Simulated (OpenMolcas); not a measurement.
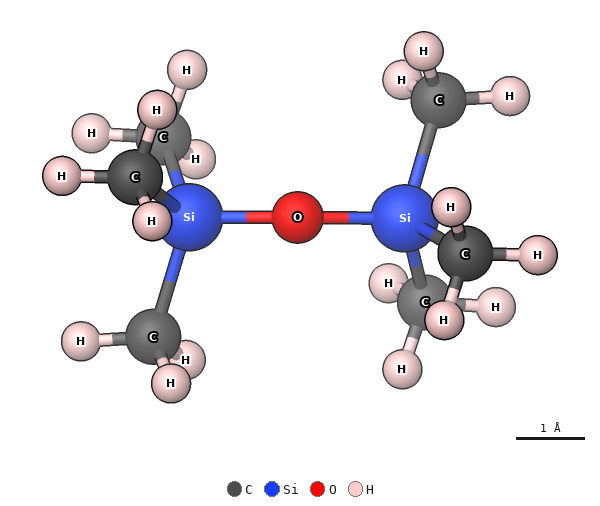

Fig. 1: The structure (ball-and-stick view, seen at a tilt). Bond lengths as drawn: C–H 1.09 Å, C–Si 1.90 to 1.91 Å and O–Si 1.63 Å.

Single-point calculation, with input and output: C6H18OSi2 (part 1 of 2)

C6H18OSi2 (hexamethyldisiloxane), computed with HF/ANO-XS-MB, RHF, DKH2 (OpenMolcas 26.06).

The geometry comes from this level: GFN2-xTB.

The input:
```
* C6H18OSi2 Hartree-Fock
>>> EXPORT MOLCAS_PRINT=2
&gateway
coord
27
bohr
C     -2.41824473    -3.97263895     2.45216531
Si     0.23840785    -1.54755342     2.59389477
C     -0.60972013     1.12353667     4.85459303
C      3.36926830    -3.07424425     3.48992731
O      0.64158092    -0.38499390    -0.23481737
Si     0.05026671     1.37453009    -2.69979502
C      1.19621553     4.71532022    -2.00443250
C     -3.49433037     1.36213349    -3.33264540
C      1.87018636    -0.10229088    -5.42716115
H     -1.99938693    -5.44800483     1.08891688
H     -2.71814426    -4.87381155     4.27015743
H     -4.18886141    -3.10064373     1.89036863
H     -2.36763786     2.02867769     4.30438037
H     -0.83446526     0.44956585     6.77871217
H      0.84795791     2.56798663     4.86867149
H      3.27650164    -3.93284132     5.35032488
H      4.88845692    -1.69584022     3.51426698
H      3.88892408    -4.54006701     2.15205791
H      0.18778209     5.52916857    -0.41335869
H      0.92509653     5.95777735    -3.61391224
H      3.19477099     4.72890735    -1.53891737
H     -3.97290351     2.45758883    -4.99928936
H     -4.18426938    -0.54828514    -3.62587421
H     -4.53203568     2.15491139    -1.74935727
H      1.61458200     0.96502644    -7.16013449
H      3.88123290    -0.16890372    -5.02704944
H      1.24876882    -2.02503052    -5.78173046
basis
ANO-XS-MB
group
NoSym
&seward
relativistic
R02E00
&scf
prorbitals
0
```

Launch command:
```bash
export MOLCAS_MEM=1860
pymolcas step1.input > step1.log
```

What the program printed:
```
--- Start Module: gateway ---

                                              &GATEWAY

                       available to each process: 1.9 GB of memory, 1 thread

++    Symmetry information:
      ---------------------

                    Character Table for C1

                             E
                    a        1  x, y, xy, Rz, z, xz, Ry, yz, Rx, I
--

++    Basis set information:
      ----------------------

      Basis set label: C.ANO-XS...2S1P.

      Electronic valence basis set:
      ------------------
      Associated Effective Charge   6.000000 au
      Associated Actual Charge      6.000000 au
      Nuclear Model: Finite nucleus - Gaussian distribution
        Gaussian exponent, Xi/bohr**(-2):  6.80775E+08

      Shell  nPrim  nBasis  Cartesian Spherical Contaminant
         s       8       2        X
         p       4       1        X

      Basis set label: SI.ANO-XS...3S2P.

      Electronic valence basis set:
      ------------------
      Associated Effective Charge  14.000000 au
      Associated Actual Charge     14.000000 au
      Nuclear Model: Finite nucleus - Gaussian distribution
        Gaussian exponent, Xi/bohr**(-2):  4.34677E+08

      Shell  nPrim  nBasis  Cartesian Spherical Contaminant
         s      11       3        X
         p       7       2        X

      Basis set label: C.ANO-XS...2S1P.

      Electronic valence basis set:
      ------------------
      Associated Effective Charge   6.000000 au
      Associated Actual Charge      6.000000 au
      Nuclear Model: Finite nucleus - Gaussian distribution
        Gaussian exponent, Xi/bohr**(-2):  6.80775E+08

      Shell  nPrim  nBasis  Cartesian Spherical Contaminant
         s       8       2        X
         p       4       1        X

      Basis set label: O.ANO-XS...2S1P.

      Electronic valence basis set:
      ------------------
      Associated Effective Charge   8.000000 au
      Associated Actual Charge      8.000000 au
      Nuclear Model: Finite nucleus - Gaussian distribution
        Gaussian exponent, Xi/bohr**(-2):  5.86314E+08

      Shell  nPrim  nBasis  Cartesian Spherical Contaminant
         s       8       2        X
         p       4       1        X

      Basis set label: SI.ANO-XS...3S2P.

      Electronic valence basis set:
      ------------------
      Associated Effective Charge  14.000000 au
      Associated Actual Charge     14.000000 au
      Nuclear Model: Finite nucleus - Gaussian distribution
        Gaussian exponent, Xi/bohr**(-2):  4.34677E+08

      Shell  nPrim  nBasis  Cartesian Spherical Contaminant
         s      11       3        X
         p       7       2        X

      Basis set label: C.ANO-XS...2S1P.

      Electronic valence basis set:
      ------------------
      Associated Effective Charge   6.000000 au
      Associated Actual Charge      6.000000 au
      Nuclear Model: Finite nucleus - Gaussian distribution
        Gaussian exponent, Xi/bohr**(-2):  6.80775E+08

      Shell  nPrim  nBasis  Cartesian Spherical Contaminant
         s       8       2        X
         p       4       1        X

      Basis set label: H.ANO-XS...1S.

      Electronic valence basis set:
      ------------------
      Associated Effective Charge   1.000000 au
      Associated Actual Charge      1.000000 au
      Nuclear Model: Finite nucleus - Gaussian distribution
        Gaussian exponent, Xi/bohr**(-2):  2.12482E+09

      Shell  nPrim  nBasis  Cartesian Spherical Contaminant
         s       4       1        X
--

++    Molecular structure info:
      -------------------------

                    ************************************************
                    **** Cartesian Coordinates / bohr, angstrom ****
                    ************************************************

     Center  Label                x              y              z                     x              y              z
        1      C1              -2.418245      -3.972639       2.452165             -1.279680      -2.102230       1.297630
        2      SI2              0.238408      -1.547553       2.593895              0.126160      -0.818930       1.372630
        3      C3              -0.609720       1.123537       4.854593             -0.322650       0.594550       2.568940
        4      C4               3.369268      -3.074244       3.489927              1.782940      -1.626820       1.846790
        5      O5               0.641581      -0.384994      -0.234817              0.339510      -0.203730      -0.124260
        6      SI6              0.050267       1.374530      -2.699795              0.026600       0.727370      -1.428670
        7      C7               1.196216       4.715320      -2.004433              0.633010       2.495240      -1.060700
        8      C8              -3.494330       1.362133      -3.332645             -1.849120       0.720810      -1.763560
        9      C9               1.870186      -0.102291      -5.427161              0.989660      -0.054130      -2.871930
       10      H10             -1.999387      -5.448005       1.088917             -1.058030      -2.882960       0.576230
       11      H11             -2.718144      -4.873812       4.270157             -1.438380      -2.579110       2.259670
       12      H12             -4.188861      -3.100644       1.890369             -2.216650      -1.640790       1.000340
       13      H13             -2.367638       2.028678       4.304380             -1.252900       1.073530       2.277780
       14      H14             -0.834465       0.449566       6.778712             -0.441580       0.237900       3.587140
       15      H15              0.847958       2.567987       4.868671              0.448720       1.358920       2.576390
       16      H16              3.276502      -3.932841       5.350325              1.733850      -2.081170       2.831270
       17      H17              4.888457      -1.695840       3.514267              2.586860      -0.897400       1.859670
       18      H18              3.888924      -4.540067       2.152058              2.057930      -2.402500       1.138820
       19      H19              0.187782       5.529169      -0.413359              0.099370       2.925910      -0.218740
       20      H20              0.925097       5.957777      -3.613912              0.489540       3.152720      -1.912400
       21      H21              3.194771       4.728907      -1.538917              1.690600       2.502430      -0.814360
       22      H22             -3.972904       2.457589      -4.999289             -2.102370       1.300500      -2.645510
       23      H23             -4.184269      -0.548285      -3.625874             -2.214220      -0.290140      -1.918730
       24      H24             -4.532036       2.154911      -1.749357             -2.398250       1.140330      -0.925720
       25      H25              1.614582       0.965026      -7.160134              0.854400       0.510670      -3.788980
       26      H26              3.881233      -0.168904      -5.027049              2.053860      -0.089380      -2.660200
       27      H27              1.248769      -2.025031      -5.781730              0.660820      -1.071600      -3.059560

                    *************************************************
                    **** InterNuclear Distances / bohr, angstrom ****
                    *************************************************

     Atom centers         bohr        angstrom
   22 H22       8 C8      2.051038        1.085363
   16 H16       4 C4      2.051066        1.085378
   14 H14       3 C3      2.051093        1.085392
   11 H11       1 C1      2.051133        1.085413
   20 H20       7 C7      2.051251        1.085475
   25 H25       9 C9
   17 H17       4 C4      2.051469        1.085591
   18 H18       4 C4
   26 H26       9 C9      2.051538        1.085627
   27 H27       9 C9
   10 H10       1 C1      2.051973        1.085857
   19 H19       7 C7      2.052024        1.085884
   12 H12       1 C1      2.052090        1.085919
   21 H21       7 C7
   15 H15       3 C3      2.052184        1.085969
   23 H23       8 C8      2.052242        1.086000
   24 H24       8 C8      2.052348        1.086056
   13 H13       3 C3      2.052386        1.086076
    5 O5        2 SI2     3.084754        1.632381
    6 SI6       5 O5      3.085724        1.632895
   18 H18      17 H17     3.308218        1.750634
   27 H27      26 H26     3.308265        1.750658
   12 H12      10 H10     3.308508        1.750787
   15 H15      13 H13     3.308970        1.751032
   21 H21      19 H19
   24 H24      23 H23     3.309007        1.751051
   23 H23      22 H22     3.311529        1.752386
   24 H24      22 H22
   11 H11      10 H10     3.311572        1.752408
   14 H14      13 H13
   15 H15      14 H14
   21 H21      20 H20     3.311668        1.752459
   12 H12      11 H11     3.312179        1.752729
   20 H20      19 H19     3.312232        1.752758
   18 H18      16 H16     3.312506        1.752903
   26 H26      25 H25     3.312636        1.752971
   17 H17      16 H16     3.312655        1.752981
   27 H27      25 H25     3.312742        1.753027
    9 C9        6 SI6     3.596058        1.902952
    4 C4        2 SI2     3.596658        1.903269
    7 C7        6 SI6     3.599668        1.904862
    2 SI2       1 C1      3.599851        1.904959
    3 C3        2 SI2     3.600667        1.905391
    8 C8        6 SI6
   26 H26       6 SI6     4.740739        2.508691
   18 H18       2 SI2     4.740952        2.508804
   15 H15       2 SI2     4.741712        2.509206
   10 H10       2 SI2     4.741955        2.509335
   23 H23       6 SI6
   21 H21       6 SI6     4.742087        2.509404
   27 H27       6 SI6     4.742546        2.509647
   17 H17       2 SI2     4.742576        2.509663
   13 H13       2 SI2     4.744119        2.510480
   12 H12       2 SI2     4.744230        2.510539
   19 H19       6 SI6
   25 H25       6 SI6     4.744408        2.510632
   24 H24       6 SI6     4.744452        2.510656
   16 H16       2 SI2     4.745263        2.511085
   20 H20       6 SI6     4.754692        2.516074
   11 H11       2 SI2     4.755528        2.516517
   22 H22       6 SI6     4.758843        2.518271
   14 H14       2 SI2     4.759437        2.518585
    5 O5        4 C4      5.342852        2.827316
    9 C9        5 O5      5.343204        2.827502
    7 C7        5 O5      5.427003        2.871846
    5 O5        1 C1      5.427118        2.871907
    5 O5        3 C3      5.453762        2.886006
    8 C8        5 O5      5.454792        2.886552
--

            Nuclear Potential Energy            677.14778820 au

--- Stop Module: gateway /rc=_RC_ALL_IS_WELL_ ---

--- Start Module: seward ---

                                              &SEWARD

                       available to each process: 1.9 GB of memory, 1 thread

               SEWARD will generate:
                  Multipole Moment integrals up to order  2
                  Kinetic Energy integrals
                  Nuclear Attraction integrals (finite nuclei - Gaussian type)
                  One-Electron Hamiltonian integrals
                  Velocity integrals
                  Relativistic Douglas-Kroll-Hess integrals:
                    - Parametrization         : EXP
                    - DKH order of Hamiltonian: 2
                    - DKH order of Properties : 0
                         - multipole moment operators
                         - electric potential operators
                         - contact operators
                  Orbital angular momentum around (  0.1015  -0.0609  -0.0371 )
                  Velocity quadrupole around (  0.1015  -0.0609  -0.0371 )
                  Two-Electron Repulsion integrals

                   Integrals are discarded if absolute value <: 1.00E-14
                   Integral cutoff threshold is set to       <: 1.00E-16

            Nuclear Potential Energy            677.14778820 au

      Basis set specifications :
      Symmetry species         a
      Basis functions           71

--- Stop Module: seward /rc=_RC_ALL_IS_WELL_ ---
--- Module seward spent 3 seconds ---

--- Start Module: scf ---

                                                &SCF

                       available to each process: 1.9 GB of memory, 1 thread

++    Input section:
      --------------

      Header of the integral files:
```

The OpenMolcas run behind this (27 atoms in its input) took 5.7 s (wall time) on one thread of Arm Neoverse V1. The host was shared with other jobs.
